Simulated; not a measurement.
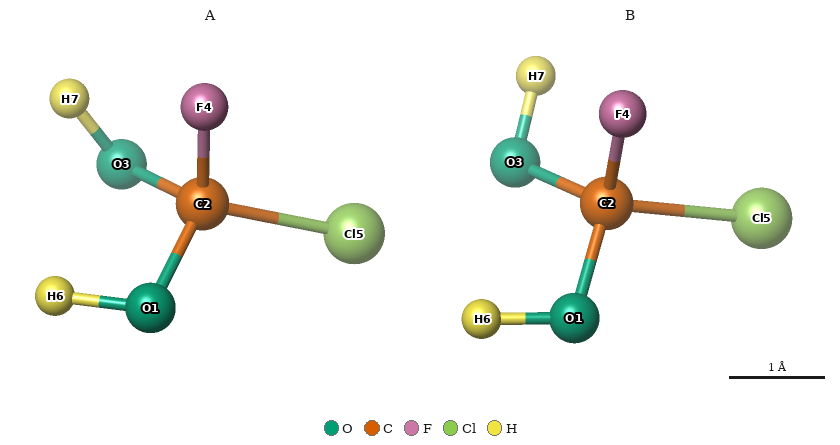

Two geometries of CH₂ClFO₂, drawn at one scale. One is the start of a relaxation, the other its converged end. Style: ball-and-stick. Shown at a tilt.

The calculation used an electronic-structure code, RKS PBE-D4/def2-SVP. Set-up: no spin polarisation; force threshold 0.015 eV/Å; at most 40 steps.

Q: Which of the two is the end point?

A: Structure B is the relaxed one. The run was meant to prepare an end point of a later path (torsion) calculation, from a guessed geometry; whether the relaxed structure still is that end point isn't judged here. After 10 accepted moves (11 points after the start) the energy has fallen by 0.492 eV. The largest force component goes from 2.4 to 0.0045 eV/Å. The line search rejected the trial step at point 7 of the run, counted from 0. The atom that moves furthest after the best rigid fit is H7 (0.76 Å). Largest moves by element: H 0.76 Å, O 0.33 Å, Cl 0.22 Å, F 0.21 Å, C 0.18 Å. Near-neighbour distances that change, for instance: C2–Cl5 1.755 → 1.821 Å, O1–H6 1.036 → 0.979 Å, C2–F4 1.329 → 1.382 Å, O1–C2 1.365 → 1.354 Å. Bond angles that change, for instance: F4–C2–Cl5 111.2° → 105.3°, O3–C2–F4 103.8° → 109.2°, C2–O1–H6 101.5° → 106.4°. Among other motions, groups turn about C2–O3 by about 75°.

Time and hardware: the PBE-D4/def2-SVP relaxation behind this (7 atoms in its input) took 17 s of wall time on one thread (processor not recorded). The command was `dft run input.yaml --threads 1 --pin off --max-ram 2048MiB --backend cpu --events-out ev --progress --plain --runs-dir out`. The program was a development build.
